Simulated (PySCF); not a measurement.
## Electronic structure of C$_{2}$H$_{11}$BO$_{2}$Si$_{2}$ (SMILES O[BH2-][O+]1[SiH2]CC[SiH2]1) in real space

```xyz
18

O     1.6044    1.9075    0.0305
B     1.9329    0.6762   -0.7570
O     0.6259   -0.0428   -0.4211
Si   -0.2222    1.1464    0.5024
C    -1.7676   -0.0043    0.6547
C    -1.3467   -1.4800    0.6027
Si    0.1006   -1.5948   -0.6198
H     1.7589    2.7338   -0.4245
H     2.0030    0.8753   -1.9303
H     2.8483    0.0784   -0.2899
H     0.2916    1.2152    1.8684
H    -0.7775    2.2412   -0.3029
H    -2.4560    0.1879   -0.1702
H    -2.3325    0.1963    1.5644
H    -1.0093   -1.7917    1.5936
H    -2.1859   -2.1263    0.3457
H     1.1887   -2.4844   -0.2270
H    -0.2656   -1.7275   -2.0316
```

Geometry: GFN2-xTB.

Method: PySCF, CAM-B3LYP/def2-SVPD, SCF density, gas phase.

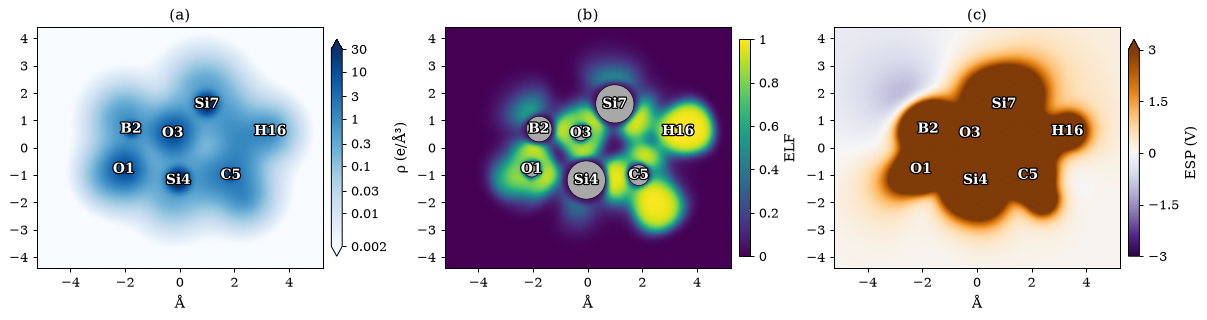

Figure 1. (a) electron density; (b) ELF; (c) electrostatic potential on the plane of atoms B2, O3 and Si4. Grey discs cover the atomic cores in the ELF map.

> Interpret the plot.

The section cuts through O, B, Si, C and H sites. B–O (1.50 Å): the density is about 1.5 e/Å³ at the midpoint; the ELF peaks at about 0.90 between the atoms, as expected for a polar covalent bond. Si–O (1.65 Å): ρ is about 1.1 e/Å³ halfway; the ELF peaks at about 0.90 between the atoms (a shared but strongly polarised pair). Si–O (1.73 Å): ρ at the midpoint is about 0.91 e/Å³; the ELF peaks at about 0.90 between the atoms; a shared but strongly polarised pair. In this plane, outside the dense part of the molecule, the potential is most negative (−1.0 V) near H10, which lies off the plane.

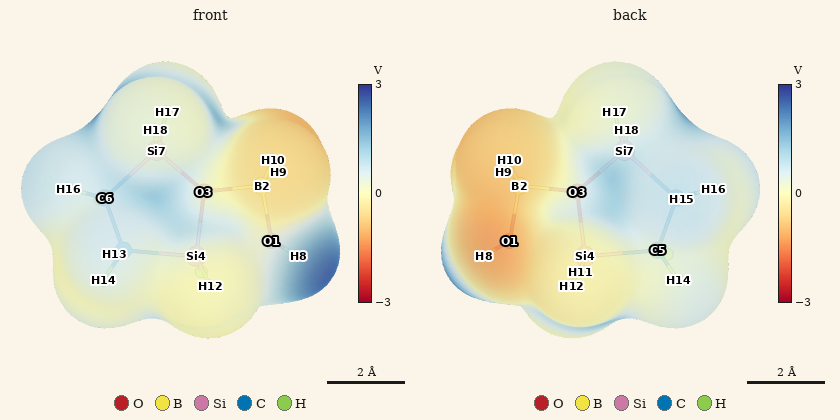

Figure 2. The electrostatic potential painted on the density surface at 0.002 e/bohr³, seen from the front and from behind; the colour scale runs from red (negative) to blue (positive).

> Where is the surface potential most negative and most positive?

The most negative region (about −1.3 V, or −30 kcal/mol for a unit charge) lies over O1, the most positive (about +2.4 V, or +55 kcal/mol for a unit charge) over H8. O1 is a likely acceptor of a hydrogen bond.

> What dipole moment does the calculation give?

Its dipole moment is 1.96 D.

The TDDFT CAM-B3LYP/def2-SVPD run behind this (18 atoms in its input) took 2 min (wall time) on one thread of Arm Neoverse N1, with a peak memory of 1.1 GiB. The host was shared with other jobs.
